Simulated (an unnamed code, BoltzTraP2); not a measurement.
**Sr2TeS (invented, alpha-NaFeO2 type): deformation potentials from strained cells**

What does a small strain do to the gap and valleys of Sr2TeS (invented, alpha-NaFeO2 type)? The cell was relaxed beforehand at this level; its volume lies 9.0 % under that of the starting entry.

Method: DFT LDA, scalar-relativistic, plane waves, PAW, in the unnamed code.

## (1) Set-up

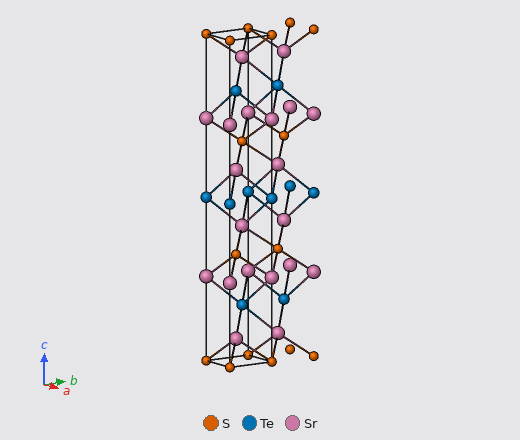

Start, viewed slightly off an axis; sulfur orange, tellurium blue, strontium pink. 1×2×1 cells are drawn. This picture shows the conventional cell, with its axes. Bonds to atoms that aren't drawn are left out. Some periodic images of atoms are drawn too.

Coordinates:

```cif
data_structure
_symmetry_space_group_name_H-M 'P 1'
_symmetry_Int_Tables_number 1
_cell_length_a 7.6491
_cell_length_b 7.6491
_cell_length_c 7.6491
_cell_angle_alpha 33.250
_cell_angle_beta 33.250
_cell_angle_gamma 33.250
_cell_volume 119.78
loop_
_atom_site_label
_atom_site_type_symbol
_atom_site_fract_x
_atom_site_fract_y
_atom_site_fract_z
_atom_site_occupancy
S1 S 0.00000 0.00000 0.00000 1
Te2 Te 0.50000 0.50000 0.50000 1
Sr3 Sr 0.25809 0.25809 0.25809 1
Sr4 Sr 0.74191 0.74191 0.74191 1
```

## (2) Tighter thresholds

The runs that follow take small differences, which need a base closer to rest than an ordinary relaxation gives.

Input file input.yaml:

```yaml
crystal:
  lattice:
    - [2.1884642609, 1.2635104301, 7.2196604613]
    - [-2.1884642609, 1.2635104301, 7.2196604613]
    - [0.0, -2.5270208603, 7.2196604613]
  atoms:
    - { symbol: S, position: [1.0, 0.0, 0.0] }
    - { symbol: Te, position: [0.5, 0.5, 0.5] }
    - { symbol: Sr, position: [0.2580851826, 0.2580851826, 0.2580851826] }
    - { symbol: Sr, position: [0.7419148174, 0.7419148174, 0.7419148174] }
kpoints:
  mp_grid: { grid: [9, 9, 9] }
hamiltonian:
  xc: lda
scf:
  occupations: { method: fixed }
output:
  forces: true
  stress: true
  eigenvalues: true
relax:
  adjacent_minimum: "off"
  f_tol: 0.001
  max_steps: 60
  cell: { stress_tol: 0.01 }
```

Started as:

```bash
$ dft run input.yaml --threads 2 --pin off --max-ram 5120MiB --backend cpu --events-out ev --progress --plain --runs-dir out
```

Numbers of over 12 decimals in the logs are rounded to 6 here.

What it wrote:

```text
[...]
cell:  # Å, volume = 119.8059 Å³
    - [2.188584, 1.263580, 7.220393]
    - [-2.188584, 1.263580, 7.220393]
    - [0, -2.527159, 7.220393]
  atoms:
    - { symbol: S, position: [1.0, 0.0, 5.551115123125783e-17] }
    - { symbol: Te, position: [0.5, 0.5, 0.5] }
    - { symbol: Sr, position: [0.258078, 0.258078, 0.258078] }
    - { symbol: Sr, position: [0.741922, 0.741922, 0.741922] }
[key lines of the parts left out:]
SCF converged after 6 iterations
Free energy (F): -14593.284653 eV
Fermi energy:    7.232938 eV
P = ⅓ Tr σ = -0.0004 GPa (-0.004 kbar)
```

The job ended after 24 s (2 threads of Intel Xeon 6975P-C (Granite Rapids), shared host; peak memory 0.56 GiB).

Little changed from the start: no atom moved by 0.005 Å and no cell edge by 0.1 %.

This step gave:

- free energy: -14593.2847 eV
- pressure: -3.56e-4 GPa
- energy per atom: -3648.3212 eV
- volume per atom: 29.95 Å³
- VBM k: 0, 0, 0
- CBM k: 0.1111, -0.4444, -0.4444
- gap on the ground-state mesh: 1.366 eV
- direct gap on the ground-state mesh: 2.035 eV

## (3) Effective masses

Central differences along 13 directions give the curvature at each extremum. Two step lengths are used, which the caption names.

Input file input.yaml:

```yaml
crystal:
  lattice:
    - [2.1885842624, 1.263579713, 7.2203934449]
    - [-2.1885842624, 1.263579713, 7.2203934449]
    - [0.0, -2.5271594261, 7.2203934448]
  atoms:
    - { symbol: S, position: [1.0, 0.0, 0.0] }
    - { symbol: Te, position: [0.5, 0.5, 0.5] }
    - { symbol: Sr, position: [0.2580784848, 0.2580784848, 0.2580784848] }
    - { symbol: Sr, position: [0.7419215152, 0.7419215152, 0.7419215152] }
kpoints:
  mp_grid: { grid: [9, 9, 9] }
hamiltonian:
  xc: lda
scf:
  occupations: { method: gaussian, width: 0.01 }
  n_extra_bands: 10
output:
  eigenvalues: true
  eigenstates:
    kpoints:
      - [0.0, -0.5, -0.5]
      - [0.002786592, -0.502786592, -0.5]
      - [0.00160884, -0.49839116, -0.503217679]
      - [0.00919329, -0.49080671, -0.49080671]
      - [0.00310804, -0.500832797, -0.502275243]
      - [0.000832797, -0.50310804, -0.497724757]
      - [0.008471056, -0.49546978, -0.493499362]
      - [-0.00453022, -0.508471056, -0.506500638]
      [... 98 more points cut here ...]
checkpoint:
  read: start.run
  write: ck
  compress: false
  write_wavefunctions: false
  write_every: 100000
```

What it wrote:

```text
[...]
Crystal: 4 atoms, lattice volume = 119.806 Å³
Basis set: ecut = 420 eV, 2389 PW (Γ), FFT grids on a1−a3, a2−a3, a3
Bands: 31, of which v1, the nominal top of the filled ones, is band 21 counted from 1 (20 counted from 0)
Symmetry: 12 space group operations
[...]
k-points: 85 of 729
[...]
--- Band table (eV; the first three rows and the last of 85) ---
  k-point 0: bands = [... 17 lower, 5.2585, 6.7388, 7.2329, 7.2329, 9.8079, 10.4248, 10.4248, 10.4958, ... 6 higher]
  k-point 1: bands = [... 17 lower, 5.2697, 6.5157, 6.7358, 7.0990, 10.1256, 10.2673, 10.7269, 10.7959, ... 6 higher]
  k-point 2: bands = [... 17 lower, 5.2910, 5.8106, 6.2950, 6.8309, 9.9570, 10.6453, 11.2458, 11.4455, ... 6 higher]
  k-point 84: bands = [... 17 lower, 5.3664, 5.7270, 6.6333, 6.8574, 10.0750, 10.5092, 11.0624, 11.3594, ... 6 higher]
[key lines of the parts left out:]
SCF converged after 3 iterations
Free energy (F): -14593.284653 eV
Fermi energy:    7.915818 eV
```

Wall time 8.2 s (2 threads); peak memory 0.56 GiB.

Numbers from this step:

```
gap                             : 1.329 eV
least direct gap at the extrema : 2.010 eV
```

Principal masses from central differences at 0.008 and 0.03 1/Å; none where several bands meet, where no mass tensor could be fitted or where the gap at the point is too small for a parabola. Band extrema:

| band | point | k1 | k2 | k3 | valleys in the zone | degeneracy | E - E_VBM (eV) | direct gap there (eV) | m1 (m_e) | m2 (m_e) | m3 (m_e) | DOS mass of one valley (m_e) | conductivity mass (m_e) | non-parabolicity (1/eV) |
| --- | --- | --- | --- | --- | --- | --- | --- | --- | --- | --- | --- | --- | --- | --- |
| conduction | F | 0 | -0.5 | -0.5 | 3 | 1 | 1.329 | 2.01 | 0.245 | 0.274 | 1.3 | 0.444 | 0.353 | - |
| valence | Γ | 0 | 0 | 0 | 1 | 2 | 0 | 2.575 | - | - | - | - | - | - |

The refined gap is 1.329 eV, 37 meV under the value on the ground-state mesh, which misses an extremum. Spin–orbit coupling is left out, and with these heavy atoms it can move the edges and change the masses.

## (4) Strained cell: uniform, +0.5 %

Uniform scaling of the cell gives the volume potentials and the stiffness against it.

The cell differs from the one that the last finished run ended in (a 7.650 → 7.688 Å, b 7.650 → 7.688 Å, c 7.650 → 7.688 Å).

Input file input.yaml:

```yaml
crystal:
  lattice:
    - [2.1995271837, 1.2698976116, 7.2564954121]
    - [-2.1995271837, 1.2698976116, 7.2564954121]
    - [0.0, -2.5397952232, 7.2564954121]
  atoms:
    - { symbol: S, position: [1.0, 0.0, 0.0] }
    - { symbol: Te, position: [0.5, 0.5, 0.5] }
    - { symbol: Sr, position: [0.2580784848, 0.2580784848, 0.2580784848] }
    - { symbol: Sr, position: [0.7419215152, 0.7419215152, 0.7419215152] }
kpoints:
  mp_grid: { grid: [6, 6, 6] }
hamiltonian:
  xc: lda
scf:
  occupations: { method: gaussian, width: 0.01 }
  n_extra_bands: 8
output:
  forces: true
  stress: true
  eigenvalues: true
  eigenstates:
    kpoints: [[0.0, 0.5, 0.5], [0.5, 0.0, 0.5], [0.5, 0.5, 0.0], [0.0, 0.0, 0.0]]
  write_potential: true
  volumetric_format: npy
relax:
  adjacent_minimum: "off"
  f_tol: 0.002
  max_steps: 30
```

What it wrote:

```text
[...]
--- Relaxed structure (3 steps of the walk, 2 accepted, 0 SCFs on fresh bases) ---
  F+E_penalty+E_count = -14593.27932203 eV   max|allowed force component| = 2.533e-5 eV/Å
  atoms:
    - { symbol: S, position: [1.000000, 0.0, 5.551115123125783e-17] }
    - { symbol: Te, position: [0.500000, 0.500000, 0.500000] }
    - { symbol: Sr, position: [0.258009, 0.258009, 0.258009] }
    - { symbol: Sr, position: [0.741991, 0.741991, 0.741991] }
[key lines of the parts left out:]
SCF converged after 5 iterations
Free energy (F): -14593.279322 eV
Fermi energy:    7.745699 eV
P = ⅓ Tr σ = -0.6785 GPa (-6.785 kbar)
```

Elapsed: 6.2 s, on 2 threads; peak memory 0.48 GiB.

Hardly anything moved in the relaxation; the energy changed by under 0.2 meV an atom.

From the run's Fermi level; bands 1 to 21 are filled. Levels at the listed points:

| k1 | k2 | k3 | band 19 (eV) | band 20 (eV) | band 21 (eV) | band 22 (eV) | band 23 (eV) | band 24 (eV) |
| --- | --- | --- | --- | --- | --- | --- | --- | --- |
| 0 | 0.5 | 0.5 | -2.362 | -1.727 | -1.357 | 0.6866 | 3.264 | 3.897 |
| 0.5 | 0 | 0.5 | -2.362 | -1.727 | -1.357 | 0.6866 | 3.264 | 3.897 |
| 0.5 | 0.5 | 0 | -2.362 | -1.727 | -1.357 | 0.6866 | 3.264 | 3.897 |
| 0 | 0 | 0 | -1.173 | -0.6866 | -0.6866 | 1.831 | 2.524 | 2.524 |

The pressure is -0.68 GPa.

## (5) Strained cell: uniform, -0.5 %

The opposite sign, so that central differences cancel the even orders.

The cell differs from the one that the last finished run ended in (a 7.688 → 7.612 Å, b 7.688 → 7.612 Å, c 7.688 → 7.612 Å).

Changes to input.yaml since step 4:

```diff
@@ -2,5 +2,5 @@
   lattice:
-    - [2.1995271837, 1.2698976116, 7.2564954121]
-    - [-2.1995271837, 1.2698976116, 7.2564954121]
-    - [0.0, -2.5397952232, 7.2564954121]
+    - [2.1776413411, 1.2572618145, 7.1842914776]
+    - [-2.1776413411, 1.2572618145, 7.1842914776]
+    - [0.0, -2.514523629, 7.1842914776]
   atoms:
```

What it wrote:

```text
[...]
Crystal: 4 atoms, lattice volume = 118.018 Å³
Basis set: ecut = 420 eV, 2329 PW (Γ), FFT grids on a1−a2, a2, −a2+a3
Bands: 29, of which v1, the nominal top of the filled ones, is band 21 counted from 1 (20 counted from 0)
Symmetry: 12 space group operations
[...]
k-points: 32 of 216
[...]
--- Relaxed structure (3 steps of the walk, 2 accepted, 0 SCFs on fresh bases) ---
  F+E_penalty+E_count = -14593.27899871 eV   max|allowed force component| = 1.597e-5 eV/Å
  atoms:
    - { symbol: S, position: [1.000000, 0.0, 0.0] }
    - { symbol: Te, position: [0.5, 0.5, 0.5] }
    - { symbol: Sr, position: [0.258130, 0.258130, 0.258130] }
    - { symbol: Sr, position: [0.741870, 0.741870, 0.741870] }
[key lines of the parts left out:]
SCF converged after 5 iterations
Free energy (F): -14593.278999 eV
Fermi energy:    8.052820 eV
P = ⅓ Tr σ = 0.7454 GPa (7.454 kbar)
```

The job ended after 6 s (2 threads; peak memory 0.48 GiB; 11 s of CPU time).

Hardly anything moved in the relaxation; the energy changed by under 0.2 meV an atom.

From the run's Fermi level; bands 1 to 21 are filled. Levels at the listed points:

| k1 | k2 | k3 | band 19 (eV) | band 20 (eV) | band 21 (eV) | band 22 (eV) | band 23 (eV) | band 24 (eV) |
| --- | --- | --- | --- | --- | --- | --- | --- | --- |
| 0 | 0.5 | 0.5 | -2.395 | -1.707 | -1.333 | 0.641 | 3.353 | 4.059 |
| 0.5 | 0 | 0.5 | -2.395 | -1.707 | -1.333 | 0.641 | 3.353 | 4.059 |
| 0.5 | 0.5 | 0 | -2.395 | -1.707 | -1.333 | 0.641 | 3.353 | 4.059 |
| 0 | 0 | 0 | -1.142 | -0.641 | -0.641 | 1.991 | 2.53 | 2.53 |

The pressure is 0.75 GPa.

## (6) Strained cell: along x, +0.5 %

A stretch along x gives the potentials and stresses for that axis.

The cell differs from the one that the last finished run ended in (a 7.612 → 7.653 Å, b 7.612 → 7.653 Å, c 7.612 → 7.650 Å).

Changes to input.yaml since step 5:

```diff
@@ -2,5 +2,5 @@
   lattice:
-    - [2.1776413411, 1.2572618145, 7.1842914776]
-    - [-2.1776413411, 1.2572618145, 7.1842914776]
-    - [0.0, -2.514523629, 7.1842914776]
+    - [2.1995271837, 1.263579713, 7.2203934449]
+    - [-2.1995271837, 1.263579713, 7.2203934449]
+    - [0.0, -2.5271594261, 7.2203934448]
   atoms:
```

What it wrote:

```text
[...]
Crystal: 4 atoms, lattice volume = 120.405 Å³
Basis set: ecut = 420 eV, 2393 PW (Γ), FFT grids on a1−a2, a2, −a2+a3
Bands: 29, of which v1, the nominal top of the filled ones, is band 21 counted from 1 (20 counted from 0)
Symmetry: 4 space group operations
[...]
k-points: 68 of 216
[...]
--- Relaxed structure (3 steps of the walk, 3 accepted, 0 SCFs on fresh bases) ---
  F+E_penalty+E_count = -14593.28243125 eV   max|allowed force component| = 4.684e-5 eV/Å
  atoms:
    - { symbol: S, position: [1.000000, -5.551115123125783e-17, 5.551115123125783e-17] }
    - { symbol: Te, position: [0.5, 0.5, 0.5] }
    - { symbol: Sr, position: [0.257819, 0.257819, 0.258537] }
    - { symbol: Sr, position: [0.742181, 0.742181, 0.741463] }
[key lines of the parts left out:]
SCF converged after 4 iterations
Free energy (F): -14593.282431 eV
Fermi energy:    7.848243 eV
P = ⅓ Tr σ = -0.2246 GPa (-2.246 kbar)
```

The job ended after 12 s (2 threads; peak memory 0.55 GiB).

Hardly anything moved in the relaxation; the energy changed by under 0.2 meV an atom.

From the run's Fermi level; bands 1 to 21 are filled. Levels at the listed points:

| k1 | k2 | k3 | band 19 (eV) | band 20 (eV) | band 21 (eV) | band 22 (eV) | band 23 (eV) | band 24 (eV) |
| --- | --- | --- | --- | --- | --- | --- | --- | --- |
| 0 | 0.5 | 0.5 | -2.363 | -1.72 | -1.347 | 0.6712 | 3.298 | 3.95 |
| 0.5 | 0 | 0.5 | -2.363 | -1.72 | -1.347 | 0.6712 | 3.298 | 3.95 |
| 0.5 | 0.5 | 0 | -2.372 | -1.714 | -1.377 | 0.6688 | 3.289 | 3.944 |
| 0 | 0 | 0 | -1.157 | -0.6918 | -0.6688 | 1.886 | 2.497 | 2.538 |

## (7) Strained cell: along x, -0.5 %

The opposite sign, so that central differences cancel the even orders.

The cell differs from the one that the last finished run ended in (γ 33.4 → 33.1°; other edges change by under 0.2 %).

Changes to input.yaml since step 6:

```diff
@@ -2,4 +2,4 @@
   lattice:
-    - [2.1995271837, 1.263579713, 7.2203934449]
-    - [-2.1995271837, 1.263579713, 7.2203934449]
+    - [2.1776413411, 1.263579713, 7.2203934449]
+    - [-2.1776413411, 1.263579713, 7.2203934449]
     - [0.0, -2.5271594261, 7.2203934448]
```

What it wrote:

```text
[...]
Crystal: 4 atoms, lattice volume = 119.207 Å³
Basis set: ecut = 420 eV, 2349 PW (Γ), FFT grids on a1−a2, a2, −a2+a3
Bands: 29, of which v1, the nominal top of the filled ones, is band 21 counted from 1 (20 counted from 0)
Symmetry: 4 space group operations
[...]
k-points: 68 of 216
[...]
--- Relaxed structure (2 steps of the walk, 2 accepted, 0 SCFs on fresh bases) ---
  F+E_penalty+E_count = -14593.28230566 eV   max|allowed force component| = 6.041e-4 eV/Å
  atoms:
    - { symbol: S, position: [1.000000, -5.551115123125783e-17, 5.551115123125783e-17] }
    - { symbol: Te, position: [0.500000, 0.500000, 0.5] }
    - { symbol: Sr, position: [0.258321, 0.258321, 0.257606] }
    - { symbol: Sr, position: [0.741679, 0.741679, 0.742394] }
[key lines of the parts left out:]
SCF converged after 4 iterations
Free energy (F): -14593.282306 eV
Fermi energy:    7.958569 eV
P = ⅓ Tr σ = 0.2494 GPa (2.494 kbar)
```

Elapsed: 7.8 s, on 2 threads; peak memory 0.54 GiB.

Hardly anything moved in the relaxation; the energy changed by under 0.2 meV an atom.

From the run's Fermi level; bands 1 to 21 are filled. Levels at the listed points:

| k1 | k2 | k3 | band 19 (eV) | band 20 (eV) | band 21 (eV) | band 22 (eV) | band 23 (eV) | band 24 (eV) |
| --- | --- | --- | --- | --- | --- | --- | --- | --- |
| 0 | 0.5 | 0.5 | -2.404 | -1.726 | -1.353 | 0.6463 | 3.308 | 3.993 |
| 0.5 | 0 | 0.5 | -2.404 | -1.726 | -1.353 | 0.6463 | 3.308 | 3.993 |
| 0.5 | 0.5 | 0 | -2.395 | -1.731 | -1.322 | 0.6485 | 3.316 | 4.001 |
| 0 | 0 | 0 | -1.17 | -0.67 | -0.6463 | 1.922 | 2.506 | 2.547 |

## (8) Strained cell: along z, +0.5 %

A stretch along z gives the potentials and stresses for that axis.

The cell differs from the one that the last finished run ended in (a 7.647 → 7.684 Å, b 7.647 → 7.684 Å, c 7.650 → 7.684 Å).

Changes to input.yaml since step 7:

```diff
@@ -2,5 +2,5 @@
   lattice:
-    - [2.1776413411, 1.263579713, 7.2203934449]
-    - [-2.1776413411, 1.263579713, 7.2203934449]
-    - [0.0, -2.5271594261, 7.2203934448]
+    - [2.1885842624, 1.263579713, 7.2564954121]
+    - [-2.1885842624, 1.263579713, 7.2564954121]
+    - [0.0, -2.5271594261, 7.2564954121]
   atoms:
```

What it wrote:

```text
[...]
Crystal: 4 atoms, lattice volume = 120.405 Å³
Basis set: ecut = 420 eV, 2389 PW (Γ), FFT grids on a1−a2, a2, −a2+a3
Bands: 29, of which v1, the nominal top of the filled ones, is band 21 counted from 1 (20 counted from 0)
Symmetry: 12 space group operations
[...]
k-points: 32 of 216
[...]
--- Relaxed structure (3 steps of the walk, 2 accepted, 0 SCFs on fresh bases) ---
  F+E_penalty+E_count = -14593.28243709 eV   max|allowed force component| = 1.692e-5 eV/Å
  atoms:
    - { symbol: S, position: [1.0, 5.551115123125783e-17, 0.0] }
    - { symbol: Te, position: [0.500000, 0.500000, 0.500000] }
    - { symbol: Sr, position: [0.258032, 0.258032, 0.258032] }
    - { symbol: Sr, position: [0.741968, 0.741968, 0.741968] }
[key lines of the parts left out:]
SCF converged after 5 iterations
Free energy (F): -14593.282437 eV
Fermi energy:    7.854195 eV
P = ⅓ Tr σ = -0.2261 GPa (-2.261 kbar)
```

Elapsed: 6.4 s, on 2 threads; peak memory 0.47 GiB; 12 s of CPU time.

(Continued in part 2 of 2.)

[Launcher and loader lines and one remark on files are left out of these logs.]

[Logs are printed without paths, hosts, clocks, repeated set-up lines and the standing remarks that a program may print on its own settings, such as how far it seeks lower states.]

[Hosts, paths, dates, database ids (printed as entryN), source tags and the programs' standing remarks are cut or masked in the printed files.]
